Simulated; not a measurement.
Input

```
crystal:
  lattice:
    - [4.8105136792, 0.0, 0.0]
    - [-2.4052568396, 4.1660270515, 0.0]
    - [0.0, 0.0, 13.6051102738]
  atoms:
    - { symbol: Yb, position: [0.3333333333, 0.6666666667, 0.125], spin: 1.0 }
    - { symbol: Yb, position: [0.6666666667, 0.3333333333, 0.375], spin: 1.0 }
    - { symbol: Bi, position: [0.0, 0.0, 0.0] }
    - { symbol: Bi, position: [0.0, 0.0, 0.25] }
    - { symbol: Yb, position: [0.3333333333, 0.6666666667, 0.625], spin: -1.0 }
    - { symbol: Yb, position: [0.6666666667, 0.3333333333, 0.875], spin: -1.0 }
    - { symbol: Bi, position: [0.0, 0.0, 0.5] }
    - { symbol: Bi, position: [0.0, 0.0, 0.75] }
basis:
  ecutwfc: 420
  ecutrho_ratio: 4
kpoints:
  mp_grid: { grid: [8, 8, 3] }
hamiltonian:
  xc: pbe
scf:
  occupations: { method: gaussian, width: 0.05 }
output:
  forces: true
  stress: true
  eigenvalues: true
  populations: true
  write_density: true
  write_potential: true
  elf: true
  volumetric_format: npy
magnetization:
  spin_polarized: true
```

Run with:

```sh
dft run input.yaml --threads 2 --pin off --max-ram 2662MiB --backend cpu --events-out ev --progress --plain --runs-dir out
```

Space group P6₃/mmc; started from the antiNiAs prototype, which need not be the ambient phase; no Hubbard U on the f states and no spin–orbit coupling; the program warned that a starting moment wasn't kept; spin-polarised, but the moments vanished.

Method: DFT PBE, scalar-relativistic, plane waves, PAW.

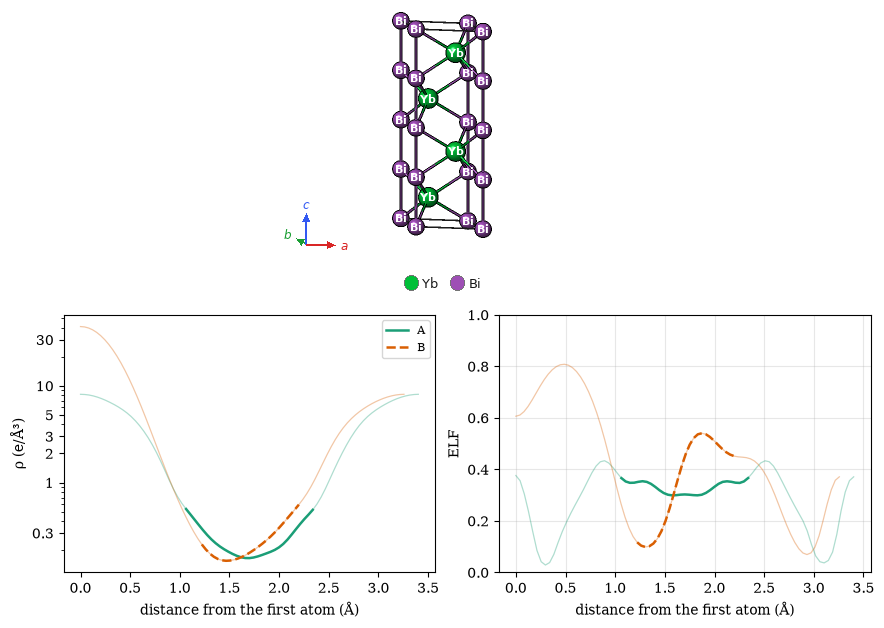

YbBi. Valence pseudo-density and ELF along straight lines between neighbouring atoms. Thin, pale parts lie inside the atomic spheres. The structure is drawn too.

In a PAW calculation such maps are meaningful between the atoms, not at the nuclei.

Q: Which curve belongs to which contact (Bi–Bi and Yb–Bi)? The first atom named is at distance zero.

A: Curve A: Bi–Bi (3.40 Å): ρ at the midpoint is about 0.17 e/Å³; the ELF is about 0.30 at the midpoint (no localised pair shows between them). Curve B: Yb–Bi (3.26 Å): ρ at the midpoint is about 0.17 e/Å³; the ELF peaks at about 0.55 in the valence shell of Bi, 1.4 Å from its nucleus, and drops to about 0.10 between the two atoms (no shared electron pair shows on this line).

Run time: the PBE single point behind this (8 atoms in its input) took 2.3 min on 2 threads of Arm Neoverse V2, with a peak memory of 1.6 GiB. The host was shared, and the program was a development build.
